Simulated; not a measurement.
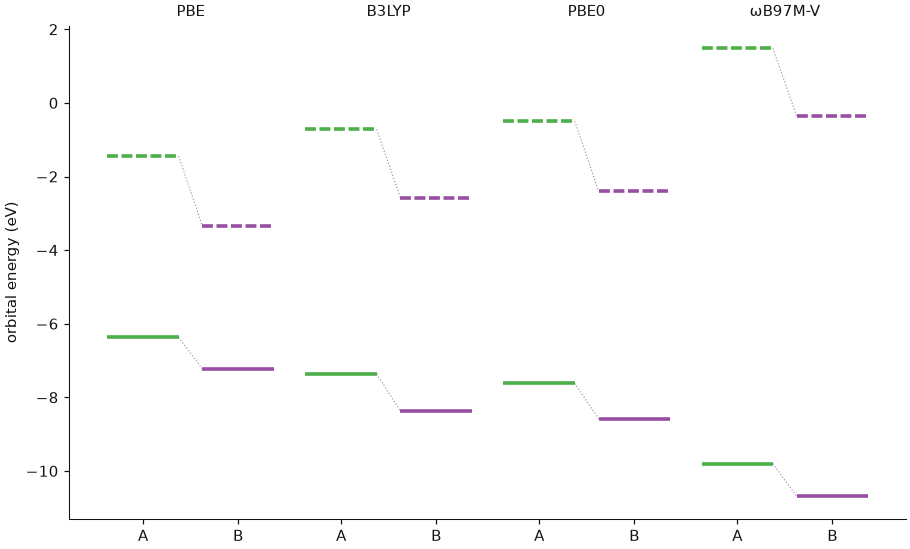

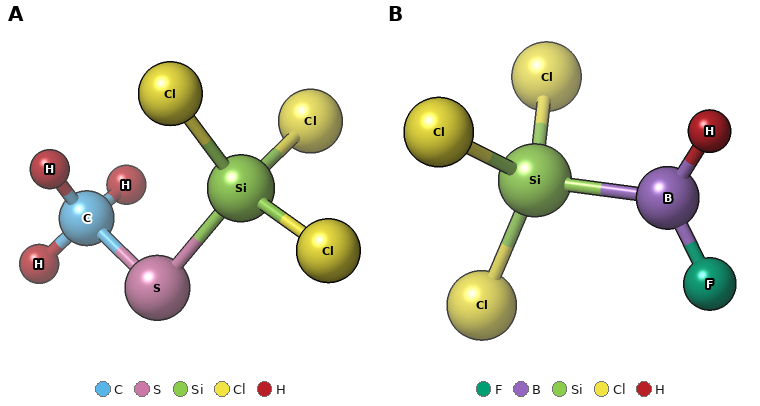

One change: A, CH₃Cl₃SSi (SMILES CS[Si](Cl)(Cl)Cl), becomes B, BSiHCl₃F (SMILES FB[Si](Cl)(Cl)Cl). CH₃S (bound through S) on Si is replaced by BHF (bound through B). HOMO (solid) and LUMO (dashed) computed in def2-TZVPP at PBE0-D4/def2-TZVP geometries, both minima by their frequencies, gas phase. Empty levels above zero depend strongly on the basis.

Q: What does the change do to HOMO and LUMO?

A: PBE: the HOMO falls by 0.86 eV, the LUMO falls by 1.89 eV, and the separation goes from 4.92 to 3.90 eV. B3LYP: the HOMO falls by 1.01 eV, the LUMO falls by 1.86 eV, and the separation goes from 6.64 to 5.80 eV. PBE0: the HOMO falls by 0.96 eV, the LUMO falls by 1.90 eV, and the separation goes from 7.12 to 6.18 eV. ωB97M-V: the HOMO falls by 0.89 eV, the LUMO falls by 1.84 eV, and the separation goes from 11.29 to 10.33 eV.

Q: Do the functionals agree on the effect?

A: They agree on the direction for both levels; the HOMO shift lies between −1.01 and −0.86 eV and the LUMO shift between −1.90 and −1.84 eV, while the separations themselves differ by up to 6.4 eV between functionals.
